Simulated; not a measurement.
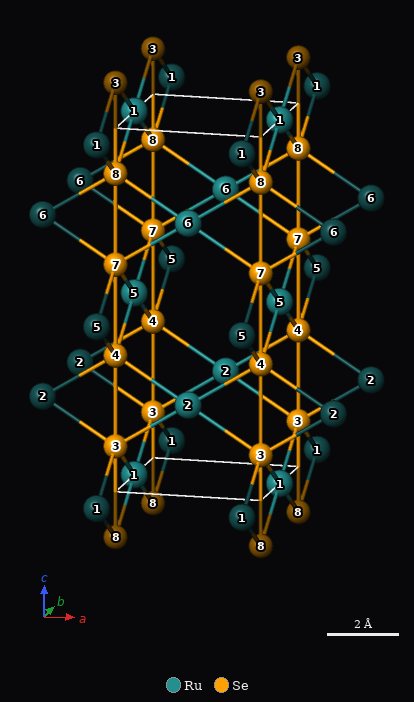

**Figure 1.** The structure as given in the input (ball-and-stick view of the cell of the calculation, seen slightly off an axis; neighbours outside the cell are drawn fainter; atoms are numbered from 1 in the order of the input).

## Single-point calculation, with input and output: RuSe (part 1 of 2)

System: RuSe (8 atoms in the cell).
Method: DFT PBE+U, scalar-relativistic, plane waves, PAW, Ueff = 6 eV on Ru atom 1 d; Ueff = 6 eV on Ru atom 2 d; Ueff = 6 eV on Ru atom 5 d; Ueff = 6 eV on Ru atom 6 d.

The structure was built on a prototype by a generator; it need not be a known phase. The run did not end well. It belongs to a series of runs on one base structure; here: random orbitals: random, high filling. Figures and captions count atoms from 1; the log counts them from 0 in places.

Input
```yaml
crystal:
  lattice:
    - [4.27354722, 0.0, 0.0]
    - [0.0, 4.27354722, 0.0]
    - [0.0, 0.0, 10.64115262]
  atoms:
    - { symbol: Ru, position: [0.0, 0.5, 0.0], spin: 4.0 }
    - { symbol: Ru, position: [0.5, 0.0, 0.25], spin: 4.0 }
    - { symbol: Se, position: [0.0, 0.0, 0.125] }
    - { symbol: Se, position: [0.0, 0.0, 0.375] }
    - { symbol: Ru, position: [0.0, 0.5, 0.5], spin: -4.0 }
    - { symbol: Ru, position: [0.5, 0.0, 0.75], spin: -4.0 }
    - { symbol: Se, position: [0.0, 0.0, 0.625] }
    - { symbol: Se, position: [0.0, 0.0, 0.875] }
basis:
  ecutwfc: 420
  ecutrho_ratio: 4
kpoints:
  mp_grid: { grid: [5, 5, 2] }
hamiltonian:
  xc: pbe
  hubbard:
    sites:
      - { site: 0, l: d, u_eff: 6.0, starting_ns: [{ spin: up, occupation_matrix: s0up }, { spin: down, occupation_matrix: s0down }] }
      - { site: 1, l: d, u_eff: 6.0, starting_ns: [{ spin: up, occupation_matrix: s1up }, { spin: down, occupation_matrix: s1down }] }
      - { site: 4, l: d, u_eff: 6.0, starting_ns: [{ spin: up, occupation_matrix: s4up }, { spin: down, occupation_matrix: s4down }] }
      - { site: 5, l: d, u_eff: 6.0, starting_ns: [{ spin: up, occupation_matrix: s5up }, { spin: down, occupation_matrix: s5down }] }
    double_counting: amf
    occupation_matrices:
      s0up:
        matrix:
          - [0.97, 0.0, 0.0, 0.0, 0.0]
          - [0.0, 0.97, 0.0, 0.0, 0.0]
          - [0.0, 0.0, 0.97, 0.0, 0.0]
          - [0.0, 0.0, 0.0, 0.97, 0.0]
          - [0.0, 0.0, 0.0, 0.0, 0.97]
      s0down:
        matrix:
          - [0.34157, 0.18296, 0.38811, 0.11643, -0.06653]
          - [0.18296, 0.1241, 0.22082, 0.06625, -0.03785]
          - [0.38811, 0.22082, 0.4884, 0.14052, -0.0803]
          - [0.11643, 0.06625, 0.14052, 0.06216, -0.02409]
          - [-0.06653, -0.03785, -0.0803, -0.02409, 0.03377]
      s1up:
        matrix:
          - [0.97, 0.0, 0.0, 0.0, 0.0]
          - [0.0, 0.97, 0.0, 0.0, 0.0]
          - [0.0, 0.0, 0.97, 0.0, 0.0]
          - [0.0, 0.0, 0.0, 0.97, 0.0]
          - [0.0, 0.0, 0.0, 0.0, 0.97]
      s1down:
        matrix:
          - [0.34157, 0.18296, 0.38811, 0.11643, -0.06653]
          - [0.18296, 0.1241, 0.22082, 0.06625, -0.03785]
          - [0.38811, 0.22082, 0.4884, 0.14052, -0.0803]
          - [0.11643, 0.06625, 0.14052, 0.06216, -0.02409]
          - [-0.06653, -0.03785, -0.0803, -0.02409, 0.03377]
      s4up:
        matrix:
          - [0.34157, 0.18296, 0.38811, 0.11643, -0.06653]
          - [0.18296, 0.1241, 0.22082, 0.06625, -0.03785]
          - [0.38811, 0.22082, 0.4884, 0.14052, -0.0803]
          - [0.11643, 0.06625, 0.14052, 0.06216, -0.02409]
          - [-0.06653, -0.03785, -0.0803, -0.02409, 0.03377]
      s4down:
        matrix:
          - [0.97, 0.0, 0.0, 0.0, 0.0]
          - [0.0, 0.97, 0.0, 0.0, 0.0]
          - [0.0, 0.0, 0.97, 0.0, 0.0]
          - [0.0, 0.0, 0.0, 0.97, 0.0]
          - [0.0, 0.0, 0.0, 0.0, 0.97]
      s5up:
        matrix:
          - [0.34157, 0.18296, 0.38811, 0.11643, -0.06653]
          - [0.18296, 0.1241, 0.22082, 0.06625, -0.03785]
          - [0.38811, 0.22082, 0.4884, 0.14052, -0.0803]
          - [0.11643, 0.06625, 0.14052, 0.06216, -0.02409]
          - [-0.06653, -0.03785, -0.0803, -0.02409, 0.03377]
      s5down:
        matrix:
          - [0.97, 0.0, 0.0, 0.0, 0.0]
          - [0.0, 0.97, 0.0, 0.0, 0.0]
          - [0.0, 0.0, 0.97, 0.0, 0.0]
          - [0.0, 0.0, 0.0, 0.97, 0.0]
          - [0.0, 0.0, 0.0, 0.0, 0.97]
    ns_hold: { iters: 12 }
scf:
  occupations: { method: gaussian, width: 0.05 }
  lower_state_search: "off"
  max_iter: 150
output:
  forces: true
  stress: true
  eigenvalues: true
  populations: true
  hubbard:
    sites:
      - { site: 0, l: d }
      - { site: 1, l: d }
      - { site: 4, l: d }
      - { site: 5, l: d }
  write_density: true
  write_potential: true
  elf: true
  volumetric_format: npy
magnetization:
  spin_polarized: true
```

Run on 4 threads of Arm Neoverse V1, 16 GiB of memory available, shared host.

Run as:
```bash
dft run input.yaml --threads 4 --pin off --max-ram 6144MiB --backend cpu --events-out ev --progress --plain --runs-dir out
```

The program's output
```
Warning: crystal.symmetry: narrowed to the stabiliser of the occupation matrices — unitary ops 8 → 1, anti-unitary 8 → 1; lowered by the specified shells (site 0, l: d), (site 1, l: d), (site 4, l: d), (site 5, l: d); largest admitted image defect 4.4e-16, smallest excluded 3.6e-1 — at a splitting's scale: the group the occupation matrices' own texture admits
Ru: projections on atomic orbitals take those of the free atom [Ar 3d10] 4s2 4p6 4d7 5s1, of charge +0.00 (hamiltonian.pseudopotentials.projection_atoms); the dataset's partial waves leave at most 8.1e-6 of an orbital's norm unspanned inside its sphere
Se: projections on atomic orbitals take those of the free atom [Ar] 3d10 4s2 4p4, of charge +0.00 (hamiltonian.pseudopotentials.projection_atoms); the dataset's partial waves leave at most 2.3e-6 of an orbital's norm unspanned inside its sphere
Engine: dft, aarch64-unknown-linux-gnu
Pseudopotentials: kind: paw
Pseudopotential: Ru, paw, valence charge 16, recommended cutoff 420 eV (normal), Ru.paw
Pseudopotential: Se, paw, valence charge 16, recommended cutoff 420 eV (normal), Se.paw
Functional definition: PBE
  parameter kappa = 0.804
  parameter beta = 0.06672455060314922
  exchange = pbe_x(kappa = kappa, mu = beta*pi^2/3)
  correlation = pbe_c(beta = beta)
Crystal: 8 atoms, lattice volume = 194.342 Å³
Basis set: ecut = 420 eV, 3771 PW (Γ), exchange–correlation on 60×60×144 points (8 copies of the dense FFT grid, shifted against one another)
Bands: 87, of which v1, the nominal top of the filled ones, is band 64 counted from 1 (63 counted from 0)
Symmetry: 1 space group operations
k-points: 26 of 50 (time reversal used)
Non-local potential: Ru, projectors of the file, l = 0: 3, l = 1: 2, l = 2: 2, l = 3: 1
Non-local potential: Se, projectors of the file, l = 0: 2, l = 1: 2, l = 2: 3, l = 3: 1
PAW form: soft (Blöchl's): semilocal exchange-correlation on the pseudo side does not see the compensation charge
PAW one-centre angular grid: Ru, 590 points (default); XC on 64 Gauss nodes
PAW one-centre angular grid: Se, 590 points (default); XC on 64 Gauss nodes
Initial density: superposition of atomic densities (chi_scale 0.1, normalization cell)
Starting moments: Σ|m| = 16 μB on 4 of 8 sites
Initial wavefunctions: pseudopotential atomic-orbital guess
Functional: x = pbe(κ = 0.804, μ = 0.2195149727645171), c = pbe(β = 0.06672455060314922)
SCF iter   1: F=—  HF=-45381.575873 eV  |F-HF|=—  |Δ(HF+E_count)|=         —  Δρ=7.75e-2 (↑7.75e-2 ↓7.75e-2)  dr2=7.98e0  dr2_m=8.91e0  M=0.000 μB ∫|m|=10.849 μB  β_m=0.30  ethr=3.10e-3  ⟨swp⟩=5.7  Hψ=8239  notcnv=0  defer=39
preconditioner: auto → Kerker (q_TF=auto, 2.545 Å⁻¹)  [metal: Δε(μ)=0.018 eV  Ē_g=9.737 eV  σ=0.050 eV  W_gap=0.20  n_scr=56 (ndim 8)  ℏωp=19.9 eV  f_vac=0.109  D(μ)=9.49/eV (n_scr^D=78)]
spin=Collinear: Kerker preconditioning applied to the charge; magnetization (m = ρ↑ − ρ↓) channel mixes plain (no charge-response kernel on spin).
SCF iter   2: F=—  HF=-45381.870170 eV  |F-HF|=—  |Δ(HF+E_count)|=   2.94e-1  Δρ=5.68e-2 (↑5.68e-2 ↓5.68e-2)  dr2=2.16e0  dr2_m=5.08e0  M=0.000 μB ∫|m|=10.227 μB  β_m=0.30  ethr=3.10e-3  ⟨swp⟩=2.0  Hψ=2810  notcnv=0  defer=408
SCF iter   3: F=—  HF=-45382.318415 eV  |F-HF|=—  |Δ(HF+E_count)|=   4.48e-1  Δρ=4.18e-2 (↑4.18e-2 ↓4.18e-2)  dr2=2.65e-1  dr2_m=2.98e0  M=0.000 μB ∫|m|=9.674 μB  β_m=0.30  ethr=1.68e-3  ⟨swp⟩=2.1  Hψ=2642  notcnv=0  defer=409
SCF iter   4: F=—  HF=-45382.762824 eV  |F-HF|=—  |Δ(HF+E_count)|=   4.44e-1  Δρ=3.14e-2 (↑3.14e-2 ↓3.14e-2)  dr2=5.12e-2  dr2_m=1.74e0  M=0.000 μB ∫|m|=9.427 μB  β_m=0.30  ethr=2.07e-4  ⟨swp⟩=2.1  Hψ=3838  notcnv=0  defer=405
SCF iter   5: F=—  HF=-45383.030707 eV  |F-HF|=—  |Δ(HF+E_count)|=   2.68e-1  Δρ=2.39e-2 (↑2.39e-2 ↓2.39e-2)  dr2=1.84e-2  dr2_m=1.01e0  M=0.000 μB ∫|m|=9.250 μB  β_m=0.30  ethr=4.00e-5  ⟨swp⟩=2.0  Hψ=3064  notcnv=0  defer=405
SCF iter   6: F=—  HF=-45383.186230 eV  |F-HF|=—  |Δ(HF+E_count)|=   1.56e-1  Δρ=1.79e-2 (↑1.79e-2 ↓1.79e-2)  dr2=5.09e-3  dr2_m=5.69e-1  M=0.000 μB ∫|m|=9.154 μB  β_m=0.30  ethr=1.44e-5  ⟨swp⟩=2.0  Hψ=3714  notcnv=0  defer=405
SCF iter   7: F=—  HF=-45383.274145 eV  |F-HF|=—  |Δ(HF+E_count)|=   8.79e-2  Δρ=1.39e-2 (↑1.39e-2 ↓1.39e-2)  dr2=3.86e-3  dr2_m=3.41e-1  M=0.000 μB ∫|m|=9.026 μB  β_m=0.30  ethr=3.98e-6  ⟨swp⟩=2.0  Hψ=3665  notcnv=0  defer=406
Mixer restart at iter 7: flushing history
spin-set hold released at iteration 7 (site moments contracting): the magnetisation degrees of freedom join the quasi-Newton model from the next iteration; the mixer history was flushed
SCF iter   8: F=—  HF=-45383.327999 eV  |F-HF|=—  |Δ(HF+E_count)|=   5.39e-2  Δρ=1.08e-2 (↑1.08e-2 ↓1.08e-2)  dr2=4.37e-3  dr2_m=2.04e-1  M=0.000 μB ∫|m|=8.933 μB  β_m=0.64  ethr=3.02e-6  ⟨swp⟩=2.0  Hψ=3188  notcnv=0  defer=404
SCF iter   9: F=—  HF=-45383.413937 eV  |F-HF|=—  |Δ(HF+E_count)|=   8.59e-2  Δρ=1.83e-3 (↑1.83e-3 ↓1.83e-3)  dr2=1.85e-2  dr2_m=2.75e-3  M=0.000 μB ∫|m|=8.599 μB  β_m=0.76  ethr=3.02e-6  ⟨swp⟩=3.1  Hψ=4366  notcnv=0  defer=403
SCF iter  10: F=—  HF=-45383.415503 eV  |F-HF|=—  |Δ(HF+E_count)|=   1.57e-3  Δρ=1.60e-3 (↑1.60e-3 ↓1.60e-3)  dr2=2.17e-2  dr2_m=1.76e-3  M=0.000 μB ∫|m|=8.582 μB  β_m=0.72  ethr=3.02e-6  ⟨swp⟩=2.0  Hψ=3667  notcnv=0  defer=403
SCF iter  11: F=—  HF=-45383.415204 eV  |F-HF|=—  |Δ(HF+E_count)|=   2.98e-4  Δρ=3.69e-4 (↑3.69e-4 ↓3.69e-4)  dr2=4.23e-4  dr2_m=1.14e-4  M=0.000 μB ∫|m|=8.562 μB  β_m=0.86  ethr=3.02e-6  ⟨swp⟩=2.0  Hψ=2964  notcnv=0  defer=404
SCF iter  12: F=—  HF=-45383.415485 eV  |F-HF|=—  |Δ(HF+E_count)|=   2.80e-4  Δρ=1.80e-4 (↑1.80e-4 ↓1.80e-4)  dr2=2.23e-4  dr2_m=2.54e-5  M=0.000 μB ∫|m|=8.554 μB  β_m=0.92  ethr=3.31e-7  ⟨swp⟩=2.0  Hψ=3496  notcnv=0  defer=404
SCF iter  13: F=—  HF=-45383.415533 eV  |F-HF|=—  |Δ(HF+E_count)|=   4.79e-5  Δρ=6.80e-5 (↑6.80e-5 ↓6.80e-5)  dr2=5.97e-5  dr2_m=2.22e-6  M=0.000 μB ∫|m|=8.551 μB  β_m=0.92  ethr=1.74e-7  ⟨swp⟩=2.0  Hψ=3417  notcnv=0  defer=404
Mixer restart at iter 13: flushing history
SCF iter  14: F=—  HF=-45383.428535 eV  |F-HF|=—  |Δ(HF+E_count)|=         —  Δρ=1.21e-4 (↑1.21e-4 ↓1.21e-4)  dr2=9.62e-5  dr2_m=1.04e-5  M=0.000 μB ∫|m|=8.546 μB  β_m=0.92  ethr=4.67e-8  ⟨swp⟩=1.6  Hψ=2027  notcnv=0  defer=404
SCF iter  15: F=—  HF=-45389.383263 eV  |F-HF|=—  |Δ(HF+E_count)|=    5.95e0  Δρ=2.21e-2 (↑2.21e-2 ↓2.21e-2)  dr2=7.35e-1  dr2_m=5.04e-1  M=0.000 μB ∫|m|=7.004 μB  β_m=0.06  ethr=4.67e-8  ⟨swp⟩=5.2  Hψ=5849  notcnv=0  defer=403
SCF iter  16: F=—  HF=-45389.619901 eV  |F-HF|=—  |Δ(HF+E_count)|=   2.37e-1  Δρ=2.15e-2 (↑2.15e-2 ↓2.15e-2)  dr2=6.58e-1  dr2_m=4.80e-1  M=0.000 μB ∫|m|=6.961 μB  β_m=0.07  ethr=4.67e-8  ⟨swp⟩=3.0  Hψ=6044  notcnv=0  defer=401
SCF iter  17: F=—  HF=-45390.010395 eV  |F-HF|=—  |Δ(HF+E_count)|=   3.90e-1  Δρ=1.97e-2 (↑1.97e-2 ↓1.97e-2)  dr2=5.94e-1  dr2_m=4.06e-1  M=0.000 μB ∫|m|=6.923 μB  β_m=0.06  ethr=4.67e-8  ⟨swp⟩=3.7  Hψ=5405  notcnv=0  defer=401
SCF iter  18: F=—  HF=-45390.307797 eV  |F-HF|=—  |Δ(HF+E_count)|=   2.97e-1  Δρ=1.79e-2 (↑1.79e-2 ↓1.79e-2)  dr2=3.72e-1  dr2_m=3.42e-1  M=0.000 μB ∫|m|=6.890 μB  β_m=0.29  ethr=4.67e-8  ⟨swp⟩=3.8  Hψ=5948  notcnv=0  defer=412
SCF iter  19: F=—  HF=-45391.735011 eV  |F-HF|=—  |Δ(HF+E_count)|=    1.43e0  Δρ=1.16e-2 (↑1.16e-2 ↓1.16e-2)  dr2=1.56e-1  dr2_m=1.54e-1  M=0.000 μB ∫|m|=6.658 μB  β_m=0.96  ethr=4.67e-8  ⟨swp⟩=4.2  Hψ=7496  notcnv=0  defer=416
SCF iter  20: F=—  HF=-45393.180725 eV  |F-HF|=—  |Δ(HF+E_count)|=    1.45e0  Δρ=5.76e-3 (↑5.76e-3 ↓5.76e-3)  dr2=5.07e-2  dr2_m=3.89e-2  M=0.000 μB ∫|m|=6.181 μB  β_m=1.00  ethr=4.67e-8  ⟨swp⟩=4.3  Hψ=8291  notcnv=0  defer=429
SCF iter  21: F=—  HF=-45393.484383 eV  |F-HF|=—  |Δ(HF+E_count)|=   3.04e-1  Δρ=5.68e-3 (↑5.68e-3 ↓5.68e-3)  dr2=8.33e-2  dr2_m=3.41e-2  M=0.000 μB ∫|m|=5.961 μB  β_m=1.00  ethr=4.67e-8  ⟨swp⟩=4.5  Hψ=7269  notcnv=0  defer=434
SCF iter  22: F=—  HF=-45393.691396 eV  |F-HF|=—  |Δ(HF+E_count)|=   2.07e-1  Δρ=3.73e-3 (↑3.73e-3 ↓3.73e-3)  dr2=3.30e-2  dr2_m=1.44e-2  M=0.000 μB ∫|m|=5.894 μB  β_m=1.00  ethr=4.67e-8  ⟨swp⟩=4.1  Hψ=7679  notcnv=0  defer=437
SCF iter  23: F=—  HF=-45393.824864 eV  |F-HF|=—  |Δ(HF+E_count)|=   1.33e-1  Δρ=2.72e-3 (↑2.72e-3 ↓2.72e-3)  dr2=3.85e-2  dr2_m=4.24e-3  M=0.000 μB ∫|m|=5.863 μB  β_m=1.00  ethr=4.67e-8  ⟨swp⟩=4.5  Hψ=7402  notcnv=0  defer=437
SCF iter  24: F=—  HF=-45393.834923 eV  |F-HF|=—  |Δ(HF+E_count)|=   1.01e-2  Δρ=1.77e-3 (↑1.77e-3 ↓1.77e-3)  dr2=4.28e-3  dr2_m=3.15e-3  M=0.000 μB ∫|m|=5.841 μB  β_m=1.00  ethr=4.67e-8  ⟨swp⟩=3.9  Hψ=6044  notcnv=0  defer=438
SCF iter  25: F=—  HF=-45393.884457 eV  |F-HF|=—  |Δ(HF+E_count)|=   4.95e-2  Δρ=1.42e-3 (↑1.42e-3 ↓1.42e-3)  dr2=5.93e-3  dr2_m=1.45e-3  M=0.000 μB ∫|m|=5.847 μB  β_m=1.00  ethr=4.67e-8  ⟨swp⟩=4.1  Hψ=5973  notcnv=0  defer=437
SCF iter  26: F=—  HF=-45393.916016 eV  |F-HF|=—  |Δ(HF+E_count)|=   3.16e-2  Δρ=1.08e-3 (↑1.08e-3 ↓1.08e-3)  dr2=2.31e-3  dr2_m=9.94e-4  M=0.000 μB ∫|m|=5.840 μB  β_m=0.50  ethr=4.67e-8  ⟨swp⟩=3.9  Hψ=5872  notcnv=0  defer=438
SCF iter  27: F=—  HF=-45393.939170 eV  |F-HF|=—  |Δ(HF+E_count)|=   2.32e-2  Δρ=1.02e-3 (↑1.02e-3 ↓1.02e-3)  dr2=1.94e-3  dr2_m=1.07e-3  M=0.000 μB ∫|m|=5.837 μB  β_m=1.00  ethr=4.67e-8  ⟨swp⟩=3.9  Hψ=5845  notcnv=0  defer=437
SCF iter  28: F=—  HF=-45393.973646 eV  |F-HF|=—  |Δ(HF+E_count)|=   3.45e-2  Δρ=1.02e-3 (↑1.02e-3 ↓1.02e-3)  dr2=2.80e-3  dr2_m=8.98e-4  M=0.000 μB ∫|m|=5.869 μB  β_m=1.00  ethr=4.67e-8  ⟨swp⟩=4.3  Hψ=6118  notcnv=0  defer=439
SCF iter  29: F=—  HF=-45393.989491 eV  |F-HF|=—  |Δ(HF+E_count)|=   1.58e-2  Δρ=8.25e-4 (↑8.25e-4 ↓8.25e-4)  dr2=1.68e-3  dr2_m=6.97e-4  M=0.000 μB ∫|m|=5.898 μB  β_m=0.86  ethr=4.67e-8  ⟨swp⟩=3.4  Hψ=5818  notcnv=0  defer=435
SCF iter  30: F=—  HF=-45394.007366 eV  |F-HF|=—  |Δ(HF+E_count)|=   1.79e-2  Δρ=6.23e-4 (↑6.23e-4 ↓6.23e-4)  dr2=5.35e-4  dr2_m=4.36e-4  M=0.000 μB ∫|m|=5.951 μB  β_m=1.00  ethr=4.67e-8  ⟨swp⟩=4.2  Hψ=5939  notcnv=0  defer=435
SCF iter  31: F=—  HF=-45394.016225 eV  |F-HF|=—  |Δ(HF+E_count)|=   8.86e-3  Δρ=5.24e-4 (↑5.24e-4 ↓5.24e-4)  dr2=3.59e-4  dr2_m=2.88e-4  M=0.000 μB ∫|m|=5.986 μB  β_m=1.00  ethr=4.67e-8  ⟨swp⟩=3.5  Hψ=5540  notcnv=0  defer=431
SCF iter  32: F=—  HF=-45394.024520 eV  |F-HF|=—  |Δ(HF+E_count)|=   8.30e-3  Δρ=4.90e-4 (↑4.90e-4 ↓4.90e-4)  dr2=6.45e-4  dr2_m=2.08e-4  M=0.000 μB ∫|m|=6.031 μB  β_m=0.65  ethr=4.67e-8  ⟨swp⟩=3.6  Hψ=5653  notcnv=0  defer=431
SCF iter  33: F=—  HF=-45394.031574 eV  |F-HF|=—  |Δ(HF+E_count)|=   7.05e-3  Δρ=4.44e-4 (↑4.44e-4 ↓4.44e-4)  dr2=3.68e-4  dr2_m=2.06e-4  M=0.000 μB ∫|m|=6.090 μB  β_m=0.45  ethr=4.67e-8  ⟨swp⟩=3.6  Hψ=5692  notcnv=0  defer=432
SCF iter  34: F=—  HF=-45394.037733 eV  |F-HF|=—  |Δ(HF+E_count)|=   6.16e-3  Δρ=3.35e-4 (↑3.35e-4 ↓3.35e-4)  dr2=2.44e-4  dr2_m=9.80e-5  M=0.000 μB ∫|m|=6.149 μB  β_m=1.00  ethr=4.67e-8  ⟨swp⟩=3.8  Hψ=5762  notcnv=0  defer=429
SCF iter  35: F=—  HF=-45394.040477 eV  |F-HF|=—  |Δ(HF+E_count)|=   2.74e-3  Δρ=3.00e-4 (↑3.00e-4 ↓3.00e-4)  dr2=2.10e-4  dr2_m=7.49e-5  M=0.000 μB ∫|m|=6.186 μB  β_m=1.00  ethr=4.67e-8  ⟨swp⟩=3.3  Hψ=4798  notcnv=0  defer=429
SCF iter  36: F=—  HF=-45394.043260 eV  |F-HF|=—  |Δ(HF+E_count)|=   2.78e-3  Δρ=3.02e-4 (↑3.02e-4 ↓3.02e-4)  dr2=2.21e-4  dr2_m=8.04e-5  M=0.000 μB ∫|m|=6.237 μB  β_m=1.00  ethr=4.67e-8  ⟨swp⟩=3.8  Hψ=5614  notcnv=0  defer=429
SCF iter  37: F=—  HF=-45394.044686 eV  |F-HF|=—  |Δ(HF+E_count)|=   1.43e-3  Δρ=3.12e-4 (↑3.12e-4 ↓3.12e-4)  dr2=1.84e-4  dr2_m=9.16e-5  M=0.000 μB ∫|m|=6.241 μB  β_m=1.00  ethr=4.67e-8  ⟨swp⟩=2.8  Hψ=4091  notcnv=0  defer=429
SCF iter  38: F=—  HF=-45394.046089 eV  |F-HF|=—  |Δ(HF+E_count)|=   1.40e-3  Δρ=3.30e-4 (↑3.30e-4 ↓3.30e-4)  dr2=2.01e-4  dr2_m=1.06e-4  M=0.000 μB ∫|m|=6.231 μB  β_m=1.00  ethr=4.67e-8  ⟨swp⟩=2.8  Hψ=3954  notcnv=0  defer=429
SCF iter  39: F=—  HF=-45394.047774 eV  |F-HF|=—  |Δ(HF+E_count)|=   1.68e-3  Δρ=3.71e-4 (↑3.71e-4 ↓3.71e-4)  dr2=2.62e-4  dr2_m=1.38e-4  M=0.000 μB ∫|m|=6.236 μB  β_m=1.00  ethr=4.67e-8  ⟨swp⟩=2.9  Hψ=4057  notcnv=0  defer=429
SCF iter  40: F=—  HF=-45394.047783 eV  |F-HF|=—  |Δ(HF+E_count)|=   9.65e-6  Δρ=3.73e-4 (↑3.73e-4 ↓3.73e-4)  dr2=2.48e-4  dr2_m=1.37e-4  M=0.000 μB ∫|m|=6.242 μB  β_m=0.89  ethr=4.67e-8  ⟨swp⟩=2.1  Hψ=3557  notcnv=0  defer=429
SCF iter  41: F=—  HF=-45394.047157 eV  |F-HF|=—  |Δ(HF+E_count)|=   6.26e-4  Δρ=3.64e-4 (↑3.64e-4 ↓3.64e-4)  dr2=2.54e-4  dr2_m=1.33e-4  M=0.000 μB ∫|m|=6.227 μB  β_m=1.00  ethr=4.67e-8  ⟨swp⟩=3.0  Hψ=3977  notcnv=0  defer=429
SCF iter  42: F=—  HF=-45394.047223 eV  |F-HF|=—  |Δ(HF+E_count)|=   6.60e-5  Δρ=3.59e-4 (↑3.59e-4 ↓3.59e-4)  dr2=2.58e-4  dr2_m=1.27e-4  M=0.000 μB ∫|m|=6.231 μB  β_m=1.00  ethr=4.67e-8  ⟨swp⟩=2.1  Hψ=2994  notcnv=0  defer=429
SCF iter  43: F=—  HF=-45394.047195 eV  |F-HF|=—  |Δ(HF+E_count)|=   2.84e-5  Δρ=3.56e-4 (↑3.56e-4 ↓3.56e-4)  dr2=2.50e-4  dr2_m=1.23e-4  M=0.000 μB ∫|m|=6.235 μB  β_m=1.00  ethr=4.67e-8  ⟨swp⟩=2.2  Hψ=3485  notcnv=0  defer=429
SCF iter  44: F=—  HF=-45394.047073 eV  |F-HF|=—  |Δ(HF+E_count)|=   1.21e-4  Δρ=3.53e-4 (↑3.53e-4 ↓3.53e-4)  dr2=2.40e-4  dr2_m=1.22e-4  M=0.000 μB ∫|m|=6.236 μB  β_m=0.12  ethr=4.67e-8  ⟨swp⟩=1.9  Hψ=2266  notcnv=0  defer=429
```

Run time: the run behind this (8 atoms in its input) was stopped at its time limit after 6 min of wall time on 4 threads of Arm Neoverse V1. The machine was shared, so the time is rough. The program was a development build.
